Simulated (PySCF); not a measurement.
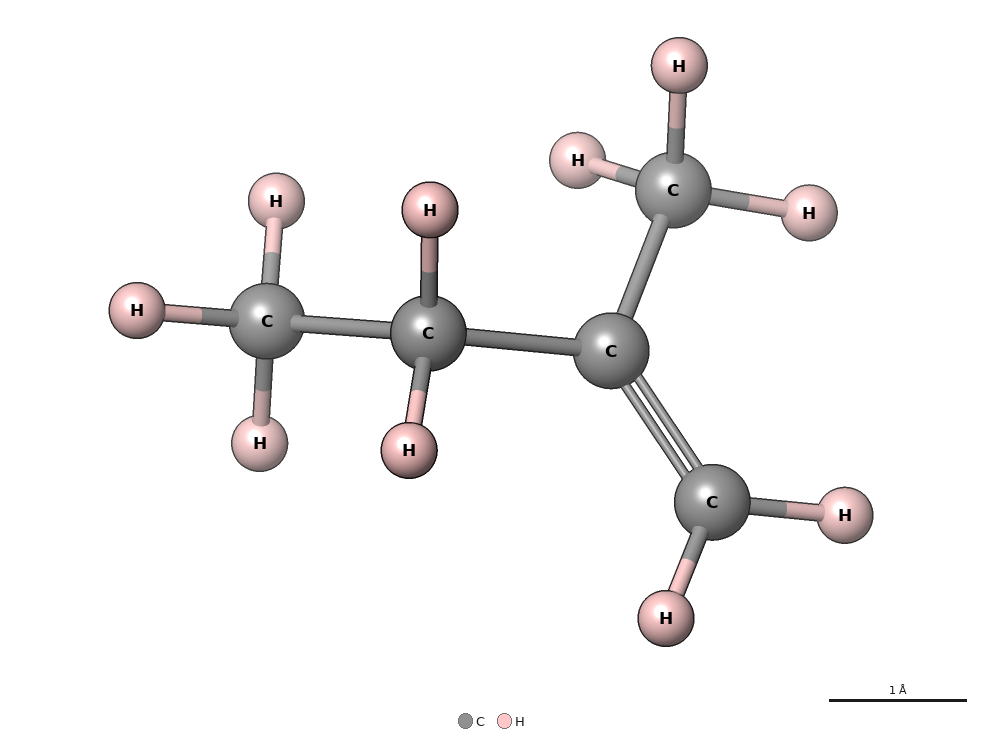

Distant atoms are faded towards the background colour. Computed geometry: PBE0-D3(BJ)/def2-SVP optimisation. No frequency run is at hand to confirm it as a minimum. Masses are those of the most abundant isotopes; constants are for the rigid equilibrium geometry.

What kind of rotor is it, and what are its rotational constants in GHz?

Answer. An asymmetric top (C1): A = 7.25, B = 3.75, C = 2.85 GHz. Ray's parameter κ is −0.59, nearer the prolate limit.

Run time: the PBE0-D3(BJ)/def2-SVP geometry optimisation behind this (15 atoms in its input) needed 67 s of wall time on one thread of Arm Neoverse N1, with a peak memory of 0.48 GiB. The host was shared with other jobs.
